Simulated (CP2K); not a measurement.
# C4H7Br (bromocyclobutane), run twice

Wanted: a single-point energy of C4H7Br (bromocyclobutane), AM1.

The results are computed with CP2K 2026.2.

3 further runs of the same task are left out: 1 that didn't finish, 2 set aside as unsound or not needed.

## Step 1: Starting point

C4H7Br has 12 atoms, charge 0, and is taken as a singlet. SMILES: `BrC1CCC1`. The coordinates come from a GFN2-xTB relaxation.

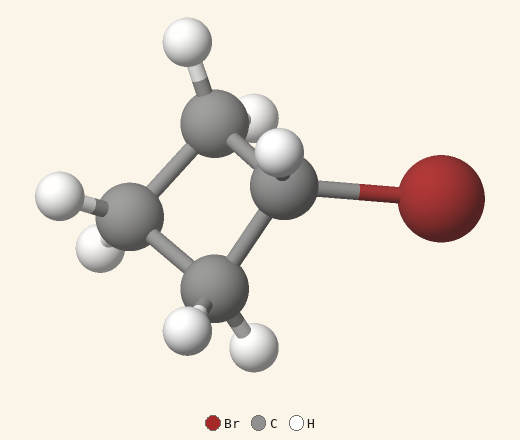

Viewed from a chosen angle; bromine red, carbon grey, hydrogen white.

## Step 2: The input as first written

Input file job.inp:

```
&GLOBAL
  PROJECT_NAME job
  RUN_TYPE ENERGY
  PRINT_LEVEL MEDIUM
&END GLOBAL

&FORCE_EVAL
  METHOD QS
  &DFT
    CHARGE 0
    MULTIPLICITY 1
    &QS
      METHOD AM1
      EPS_DEFAULT 1.0E-10
      &SE
        &COULOMB
          CUTOFF [angstrom] 50
          RC_RANGE [angstrom] 0
        &END COULOMB
        &EXCHANGE
          CUTOFF [angstrom] 50
          RC_RANGE [angstrom] 0
        &END EXCHANGE
      &END SE
    &END QS
    &POISSON
      PERIODIC NONE
      POISSON_SOLVER ANALYTIC
    &END POISSON
    &SCF
      SCF_GUESS ATOMIC
      EPS_SCF 1.0E-06
      MAX_SCF 80
      ADDED_MOS 2
      &DIAGONALIZATION
        ALGORITHM STANDARD
      &END DIAGONALIZATION
      &MIXING
        METHOD DIRECT_P_MIXING
        ALPHA 0.4
      &END MIXING
    &END SCF
    &PRINT
      &MOMENTS
        PERIODIC F
        REFERENCE COM
        MAX_MOMENT 1
      &END MOMENTS
      &MO ON
        ENERGIES T
        OCCUPATION_NUMBERS T
        NDIGITS 6
        &EACH
          QS_SCF 0
        &END EACH
        ADD_LAST NUMERIC
      &END MO
      &HIRSHFELD OFF
      &END HIRSHFELD
    &END PRINT
  &END DFT
  &SUBSYS
    &CELL
      ABC [angstrom] 18.3 16.2 17.1
      PERIODIC NONE
    &END CELL
    &COORD
      Br    -4.645986    -2.139359    -0.721214
      C     -1.888592     0.094241     0.325354
      C      0.351036    -1.158931     1.653662
      C      2.130269     0.372975    -0.059526
      C     -0.128539     1.034965    -1.764551
      H     -2.774987     1.597083     1.414914
      H      0.492670    -0.827247     3.678862
      H      0.455840    -3.181316     1.294992
      H      2.917170     2.017661     0.886603
      H      3.647455    -0.683986    -0.951420
      H     -0.209684    -0.134549    -3.454174
      H     -0.346651     3.008463    -2.303501
    &END COORD
    &TOPOLOGY
      &CENTER_COORDINATES
      &END CENTER_COORDINATES
    &END TOPOLOGY
  &END SUBSYS
&END FORCE_EVAL
```

On the command line:

```
$ OMP_NUM_THREADS=1 cp2k.psmp job.inp > job.out
```

Output:

```text
CP2K| version string:                                       CP2K version 2026.2
[...]
 GLOBAL| Method name                                                        CP2K
[...]
 GLOBAL| Run type                                                         ENERGY
[...]
                             - Atoms:                                         12
[...]
                             - Spherical basis functions:                     27
[...]
 Number of electrons:                                                         30
[...]
     1 P_Mix/Diag. 0.40E+00    0.0     0.98282949       -29.3897404383 -2.94E+01
[...]
    38 DIIS/Diag.  0.38E-06    0.0     0.00000047       -33.3614772893 -2.20E-12
  *** SCF run converged in    38 steps ***
  Core-core repulsion energy [eV]:                           1301.44899956351537
  Core Hamiltonian energy [eV]:                             -1427.23016443157553
  Two-electron integral energy [eV]:                        -1564.06159934708444
  Electronic energy [eV]:                                   -2209.26096410511764
  Total energy [eV]:                                         -907.81196454160226
  Atomic reference energy [eV]:                               961.96938946135026
  Heat of formation [kcal/mol]:                              1248.89998676444179
[...]
 SE_DIPOLE| Moment [Debye]         -7.16199877      -5.40227277      -2.46407916
 SE_DIPOLE| Derivative [a.u.]       0.00000000       0.00000000       0.00000000
 ENERGY| Total FORCE_EVAL ( QS ) energy [hartree]            -33.361477289324796
[...]
```

It took 0.53 s on 1 thread of Arm Neoverse N1, shared host; peak memory 0.13 GiB.

## Step 3: What went wrong

The run finished; that doesn't make the result usable.

The cause is that numbers in bohr are read as ångström, which stretches the molecule by 1.89. As the program read them, the closest atoms are 2.05 Å apart, against 1.09 Å in the sound input.

## Step 4: Try two

Input file molecule.xyz:

```xyz
12

Br    -2.458550    -1.132100    -0.381650
C     -0.999400     0.049870     0.172170
C      0.185760    -0.613280     0.875080
C      1.127290     0.197370    -0.031500
C     -0.068020     0.547680    -0.933760
H     -1.468460     0.845140     0.748740
H      0.260710    -0.437760     1.946770
H      0.241220    -1.683480     0.685280
H      1.543700     1.067700     0.469170
H      1.930150    -0.361950    -0.503470
H     -0.110960    -0.071200    -1.827870
H     -0.183440     1.592010    -1.218960
```

Input file run.inp:

```
&GLOBAL
  PROJECT_NAME run
  RUN_TYPE ENERGY
  PRINT_LEVEL MEDIUM
&END GLOBAL

&FORCE_EVAL
  METHOD QUICKSTEP
  &DFT
    &QS
      METHOD AM1
      EPS_DEFAULT 1.0E-10
      &SE
        &COULOMB
          CUTOFF [angstrom] 50
          RC_RANGE [angstrom] 0
        &END COULOMB
        &EXCHANGE
          CUTOFF [angstrom] 50
          RC_RANGE [angstrom] 0
        &END EXCHANGE
      &END SE
    &END QS
    &POISSON
      PERIODIC NONE
      POISSON_SOLVER ANALYTIC
    &END POISSON
    &SCF
      SCF_GUESS ATOMIC
      EPS_SCF 1.0E-06
      MAX_SCF 150
      ADDED_MOS 2
      &DIAGONALIZATION
        ALGORITHM STANDARD
      &END DIAGONALIZATION
      &MIXING
        METHOD DIRECT_P_MIXING
        ALPHA 0.4
      &END MIXING
    &END SCF
    &PRINT
      &MOMENTS
        PERIODIC F
        REFERENCE COM
        MAX_MOMENT 1
      &END MOMENTS
      &MO ON
        ENERGIES T
        OCCUPATION_NUMBERS T
        NDIGITS 6
        &EACH
          QS_SCF 0
        &END EACH
        ADD_LAST NUMERIC
      &END MO
      &HIRSHFELD OFF
      &END HIRSHFELD
    &END PRINT
  &END DFT
  &SUBSYS
    # box in angstrom
    &CELL
      ABC 14.4 13.3 13.8
      PERIODIC NONE
    &END CELL
    &TOPOLOGY
      COORD_FILE_NAME molecule.xyz
      COORD_FILE_FORMAT XYZ
      &CENTER_COORDINATES
      &END CENTER_COORDINATES
    &END TOPOLOGY
  &END SUBSYS
&END FORCE_EVAL
```

On the command line:

```
$ OMP_NUM_THREADS=1 cp2k.psmp run.inp > run.out
```

Output:

```text
CP2K| version string:                                       CP2K version 2026.2
[...]
 GLOBAL| Method name                                                        CP2K
[...]
 GLOBAL| Run type                                                         ENERGY
[...]
                             - Atoms:                                         12
[...]
                             - Spherical basis functions:                     27
[...]
 Number of electrons:                                                         30
[...]
     1 P_Mix/Diag. 0.40E+00    0.0     0.80760844       -27.5443390433 -2.75E+01
[...]
    17 DIIS/Diag.  0.30E-06    0.0     0.00000091       -35.3380875465 -1.34E-11
  *** SCF run converged in    17 steps ***
  Core-core repulsion energy [eV]:                           2264.62562390330550
  Core Hamiltonian energy [eV]:                             -1513.21763325011534
  Two-electron integral energy [eV]:                        -3426.01251127488285
  Electronic energy [eV]:                                   -3226.22388888755677
  Total energy [eV]:                                         -961.59826498425116
  Atomic reference energy [eV]:                               961.96938946135026
  Heat of formation [kcal/mol]:                                 8.55833443380767
[...]
 SE_DIPOLE| Moment [Debye]         -1.50642063      -0.93122472      -0.38639649
 SE_DIPOLE| Derivative [a.u.]       0.00000000       0.00000000       0.00000000
 ENERGY| Total FORCE_EVAL ( QS ) energy [hartree]            -35.338087546494414
[...]
```

Wall time 0.51 s (1 thread of Arm Neoverse N1, shared host); peak memory 0.13 GiB.

## Step 5: Results

At AM1:

```
         quantity         value
     total energy  -35.33809 Eh
    dipole moment        1.81 D
      HOMO energy     -10.66 eV
      LUMO energy       0.74 eV
    HOMO–LUMO gap      11.40 eV
heat of formation  8.6 kcal/mol
```

In words: The first attempt's energy was +53.786 eV off this one.
